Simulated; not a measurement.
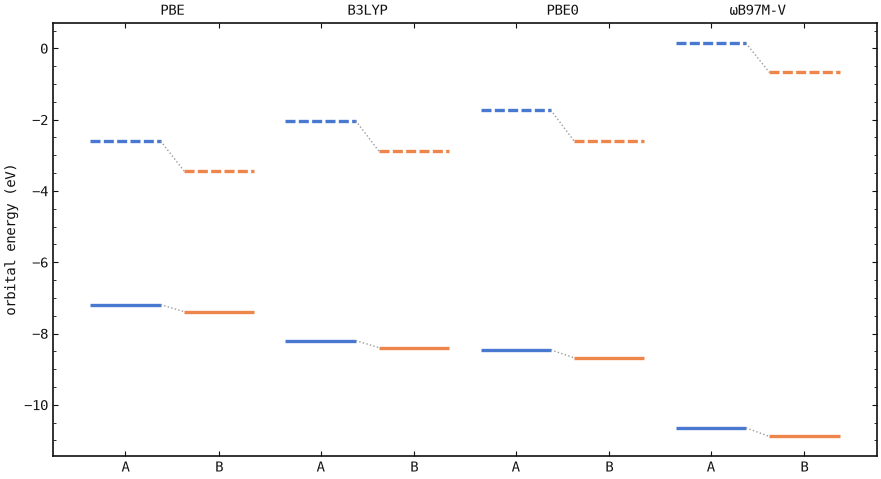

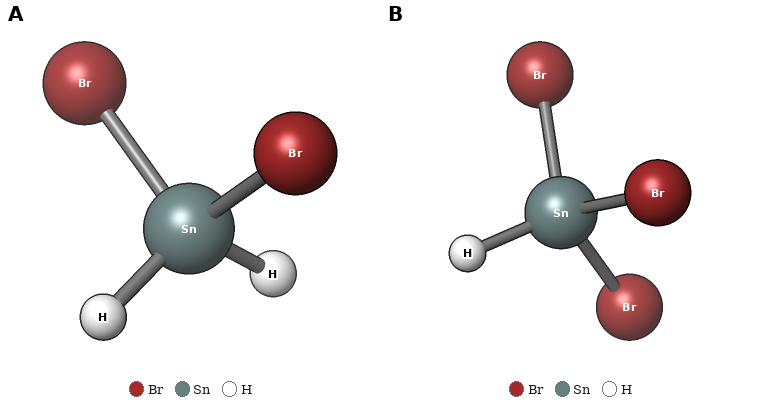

One change: A, SnH₂Br₂ (SMILES [Br][SnH2][Br]), becomes B, SnHBr₃ (SMILES [Br][SnH]([Br])[Br]). H on Sn is replaced by Br. HOMO (solid) and LUMO (dashed) computed in def2-TZVPP at PBE0-D4/def2-TZVP geometries, both minima by their frequencies, gas phase. Empty levels above zero depend strongly on the basis.

### What does the change do to HOMO and LUMO?

PBE: the HOMO falls by 0.19 eV, the LUMO falls by 0.84 eV, and the separation goes from 4.59 to 3.95 eV. B3LYP: the HOMO falls by 0.20 eV, the LUMO falls by 0.86 eV, and the separation goes from 6.17 to 5.51 eV. PBE0: the HOMO falls by 0.23 eV, the LUMO falls by 0.87 eV, and the separation goes from 6.73 to 6.08 eV. ωB97M-V: the HOMO falls by 0.24 eV, the LUMO falls by 0.82 eV, and the separation goes from 10.80 to 10.21 eV.

### Do the functionals agree on the effect?

They agree on the direction for both levels; the HOMO shift lies between −0.24 and −0.19 eV and the LUMO shift between −0.87 and −0.82 eV, while the separations themselves differ by up to 6.3 eV between functionals.

Caveats: core potentials past krypton; spin-orbit coupling is left out, and with Sn it can shift these values.
